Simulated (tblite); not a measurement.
# Run report: SiCl$_{4}$, frequency calculation

- system: SiCl$_{4}$, SMILES Cl[Si](Cl)(Cl)Cl
- method: GFN2-xTB harmonic vibrations, gas phase (tblite 0.8.0)

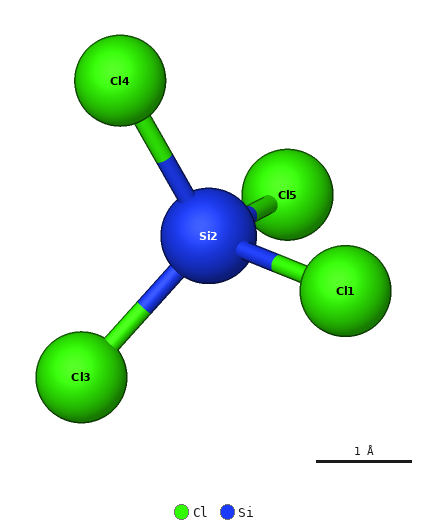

Figure 1. The input geometry (ball-and-stick view, seen at a tilt; atoms are numbered from 1 in the order of the input).

**Input file**
```
{"job": {"kind": "ir", "xc": "GFN2-xTB", "basis": "xTB"}, "charge": 0, "multiplicity": 1}
Cl    -1.172307    -1.201349    -1.115245
Si     0.003518     0.001123    -0.006618
Cl    -0.784338     1.854514     0.035029
Cl     0.125051    -0.714993     1.872398
Cl     1.845320     0.066411    -0.819935
```

The first line tells a small driver script what to run in tblite; the rest is the geometry in Å.

Launched with:
```bash
OMP_NUM_THREADS=1 python <driver script> task.json out
```

**The program's output**
```
mode    cm-1     km/mol
  1     111.6      0.00
  2     112.5      0.00
  3     173.6     21.90
  4     174.1     21.83
  5     174.2     21.89
  6     381.3      0.00
  7     512.9     56.31
  8     513.9     56.37
  9     514.4     56.38
ZPE 15.961  H(298)-E 36.910  G(298)-E -65.120 kJ/mol  S 342.21 J/(mol K)
```

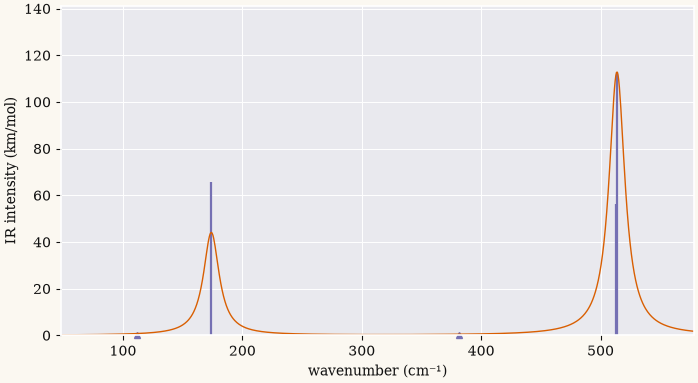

Figure 2. Harmonic infrared spectrum, unscaled: sticks (degenerate modes added up, dark ones marked on the axis) with a Lorentzian envelope of 16 cm⁻¹ full width, scaled to the tallest stick. 9 modes from 112 to 514 cm⁻¹, none imaginary. The strongest line is at 514 cm⁻¹ (113 km/mol). All modes, in cm⁻¹ (km/mol): 112 (0.0), 112 (0.0), 174 (22), 174 (22), 174 (22), 381 (0.0), 513 (56), 514 (56), 514 (56).

**Summary**

```json
{"quantity": "outcome", "value": "converged"}
{"quantity": "total energy", "value": "−546.6638 eV"}
{"quantity": "zero-point energy", "value": "3.8150 kcal/mol"}
{"quantity": "hardware", "value": "1 CPU thread, shared host"}
{"quantity": "peak memory", "value": "0.19 GiB"}
```

Cost: the GFN2-xTB harmonic vibrations run behind this (5 atoms in its input) took 0.33 s of wall time on one thread of Arm Neoverse N1. The machine was shared with other jobs, which can slow a run.
